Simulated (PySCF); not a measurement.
**One shape, several levels: doublet H2O+**

Wanted: a comparison of 4 runs (UB2PLYP/6-31G, UMP2/6-31G, UCCSD(T)/6-31G, FCI/6-31G) of doublet H2O+. 

The calculation is run with PySCF 2.14.0.

8 further runs of the same task are left out: 8 set aside as unsound or not needed.

## Step 1: The system as given

The species is H2O+ (3 atoms), meant as a doublet with charge +1. SMILES of the parent species: `O`. Geometry: relaxed at PBE0-D4/def2-TZVP. That shape belongs to the parent species and isn't relaxed for this state.

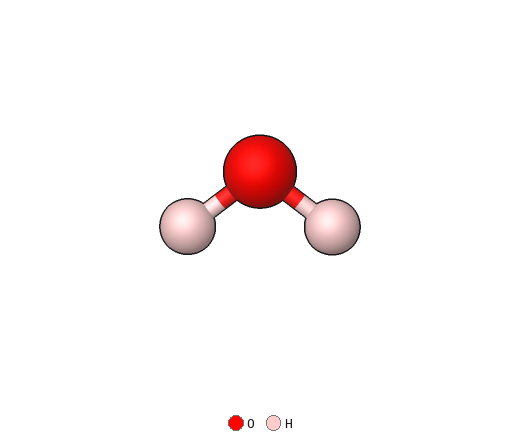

The structure, seen from a chosen angle (oxygen red, hydrogen pink).

## Step 2: The energy at UB2PLYP/6-31G (run 1)

Contents of input.py:

```python
from pyscf import gto, dft, mp

molecule = gto.M(
    atom=[
    ('O', (-0.302700, 0.200200, -0.140600)),
    ('H', (0.466500, 0.548400, 0.315300)),
    ('H', (-0.163800, -0.748600, -0.174700)),
],
    verbose=3,
    basis='6-31g',
    charge=1,
    max_memory=1860,
    spin=1,
)

myscf = dft.UKS(molecule)
myscf.xc = '0.53*HF + 0.47*B88, 0.73*LYP'
myscf.grids.level = 5
myscf.conv_tol = 1e-10
myscf.kernel()
if not myscf.converged:
    myscf = myscf.newton().run(myscf.mo_coeff, myscf.mo_occ)

pt = mp.MP2(myscf, frozen=1).run()
etot = myscf.e_tot + 0.27 * pt.e_corr
print('PT2 part  %.8f' % (0.27 * pt.e_corr))
print('E(%s) = %.9f' % ('B2PLYP', etot))
```

On the command line:

```sh
$ OMP_NUM_THREADS=1 python input.py
```

The program printed:

```text
WARN: HOMO -0.447484903630614 >= LUMO -0.447484903630613

converged SCF energy = -75.8141471894438  <S^2> = 0.75277541  2S+1 = 2.0027735
E(UMP2) = -75.9232117008072  E_corr = -0.109064511363381
E(SCS-UMP2) = -75.9249235163011  E_corr = -0.110776326857307
PT2 part  -0.02944742
E(B2PLYP) = -75.843594608
```

It took 1.8 s on 1 thread of Intel Xeon Platinum 8375C at 2.90GHz (Ice Lake), shared host; peak memory 0.17 GiB.

## Step 3: The energy at UMP2/6-31G (run 2)

Contents of calc.py:

```python
from pyscf import gto, scf, mp

molecule = gto.M(
    atom='''
O   -0.302700   0.200200  -0.140600
H    0.466500   0.548400   0.315300
H   -0.163800  -0.748600  -0.174700
''',
    spin=1,
    verbose=4,
    charge=1,
    max_memory=1860,
    basis='6-31g',
)

myscf = scf.UHF(molecule)
myscf.conv_tol = 1e-10
myscf.kernel()
if not myscf.converged:
    myscf = myscf.newton().run(myscf.mo_coeff, myscf.mo_occ)

pt = mp.MP2(myscf, frozen=1).run()
e_tot = pt.e_tot
print('E = %.10f Eh' % e_tot)
```

On the command line:

```sh
$ OMP_NUM_THREADS=1 python calc.py
```

The program printed:

```text
PySCF version 2.14.0

[INPUT] num. atoms = 3
[INPUT] num. electrons = 9
[INPUT] charge = 1
[INPUT] spin (= nelec alpha-beta = 2S) = 1
[INPUT] symmetry False subgroup None
[INPUT] Mole.unit = angstrom
[INPUT] Symbol           X                Y                Z      unit          X                Y                Z       unit  Magmom
[INPUT]  1 O     -0.302700000000   0.200200000000  -0.140600000000 AA   -0.572020097906   0.378323170138  -0.265695493114 Bohr   0.0
[INPUT]  2 H      0.466500000000   0.548400000000   0.315300000000 AA    0.881557237110   1.036325806711   0.595830647075 Bohr   0.0
[INPUT]  3 H     -0.163800000000  -0.748600000000  -0.174700000000 AA   -0.309537139204  -1.414648976849  -0.330135153962 Bohr   0.0

nuclear repulsion = 9.17130075880099
number of shells = 9
number of NR pGTOs = 30
number of NR cGTOs = 13
basis = 6-31g
ecp = {}

[... 61 lines left out ...]
converged SCF energy = -75.5812181486184  <S^2> = 0.75531339  2S+1 = 2.0053064
[... 1 line left out ...]
******** <class 'pyscf.mp.ump2.UMP2'> ********
nocc = (np.int64(4), np.int64(3)), nmo = (12, 12)
frozen orbitals 1
E(UMP2) = -75.6711022025078  E_corr = -0.0898840538893867
E(SCS-UMP2) = -75.6723768185303  E_corr = -0.0911586699119621
E_corr(same-spin) = -0.0192717631791946
E_corr(oppo-spin) = -0.0706122907101921
E = -75.6711022025 Eh
```

Run time: 0.63 s. Hardware: 1 thread of Intel Xeon Platinum 8375C at 2.90GHz (Ice Lake), shared host; peak memory 0.12 GiB.

## Step 4: The energy at UCCSD(T)/6-31G (run 3)

Contents of input.py:

```python
from pyscf import gto, scf, cc

mol = gto.Mole()
mol.atom = '''
O     -0.572020     0.378323    -0.265695
H      0.881557     1.036326     0.595831
H     -0.309537    -1.414649    -0.330135
'''
mol.max_memory = 1860
mol.verbose = 4
mol.charge = 1
mol.basis = '6-31g'
mol.spin = 1
mol.unit = 'bohr'
mol.build()

mf = scf.UHF(mol)
mf.conv_tol = 1e-10
mf.kernel()
if not mf.converged:
    mf = mf.newton().run(mf.mo_coeff, mf.mo_occ)

mycc = cc.CCSD(mf, frozen=1)
mycc.kernel()
e_t = mycc.ccsd_t()
e_final = mycc.e_tot + e_t
print('E(%s) = %.9f' % ('CCSD(T)', e_final))
```

On the command line:

```sh
$ OMP_NUM_THREADS=1 python input.py
```

The program printed:

```text
PySCF version 2.14.0

[INPUT] num. atoms = 3
[INPUT] num. electrons = 9
[INPUT] charge = 1
[INPUT] spin (= nelec alpha-beta = 2S) = 1
[INPUT] symmetry False subgroup None
[INPUT] Mole.unit = bohr
[INPUT] Symbol           X                Y                Z      unit          X                Y                Z       unit  Magmom
[INPUT]  1 O     -0.302699948190   0.200199909967  -0.140599739055 AA   -0.572020000000   0.378323000000  -0.265695000000 Bohr   0.0
[INPUT]  2 H      0.466499874527   0.548400102284   0.315300186760 AA    0.881557000000   1.036326000000   0.595831000000 Bohr   0.0
[INPUT]  3 H     -0.163799926337  -0.748600012251  -0.174699918527 AA   -0.309537000000  -1.414649000000  -0.330135000000 Bohr   0.0

nuclear repulsion = 9.17130155199795
number of shells = 9
number of NR pGTOs = 30
number of NR cGTOs = 13
basis = 6-31g
ecp = {}

[... 61 lines left out ...]
converged SCF energy = -75.5812181516179  <S^2> = 0.75531339  2S+1 = 2.0053064
[... 12 lines left out ...]
Init t2, MP2 energy = -0.0898840461139809
[... 12 lines left out ...]
UCCSD converged
[... 2 lines left out ...]
E(CCSD(T)) = -75.683594438
```

Wall time 0.63 s (1 thread of Intel Xeon Platinum 8375C at 2.90GHz (Ice Lake), shared host); peak memory 0.1 GiB.

## Step 5: The energy at FCI/6-31G (run 4)

Contents of run.py:

```python
from pyscf import gto, mcscf

mol = gto.M(
    atom=[
    ('O', (-0.302700, 0.200200, -0.140600)),
    ('H', (0.466500, 0.548400, 0.315300)),
    ('H', (-0.163800, -0.748600, -0.174700)),
],
    verbose=3,
    max_memory=1860,
    charge=1,
    basis='6-31g',
    spin=1,
)

mf = mol.ROHF()
mf.conv_tol = 1e-10
mf.kernel()
if not mf.converged:
    mf = mf.newton().run(mf.mo_coeff, mf.mo_occ)

cas = mcscf.CASCI(mf, mf.mo_coeff.shape[-1] - 1, (mol.nelec[0] - 1, mol.nelec[1] - 1))  # full CI above the frozen core
cas.fix_spin_(ss=0.75)
cas.kernel()
etot = cas.e_tot
print('Final energy', etot)
```

On the command line:

```sh
$ OMP_NUM_THREADS=1 python run.py
```

The program printed:

```text
converged SCF energy = -75.5790915021216
CASCI E = -75.6838756243158  E(CI) = -23.5480457394365  S^2 = 0.7500000
Final energy -75.6838756243158
```

It took 1.3 s on 1 thread of Intel Xeon Platinum 8375C at 2.90GHz (Ice Lake), shared host; peak memory 0.14 GiB.

## Step 6: Overview of the runs

```
run           level  integration grid  energy (Eh)  HOMO energy (eV)  LUMO energy (eV)   ⟨S²⟩  wall time
  1   UB2PLYP/6-31G                 5   -75.843595            -24.84            -13.50  0.753      1.8 s
  2      UMP2/6-31G                 –   -75.671102            -28.03             -8.76  0.755     0.63 s
  3  UCCSD(T)/6-31G                 –   -75.683594            -28.03             -8.76  0.755     0.63 s
  4       FCI/6-31G                 –   -75.683876                 –                 –      –      1.3 s
```

## Step 7: What came out

| quantity | value |
| --- | --- |
| run 4: total energy | -75.68388 Eh |
| run 4: correlation energy (1 core orbital frozen) | -104.8 mEh |

In words: Against full CI in this basis: UMP2 +12.8 mEh; UCCSD(T) +0.3 mEh. All runs together took 4.3 s, the longest 1.8 s.
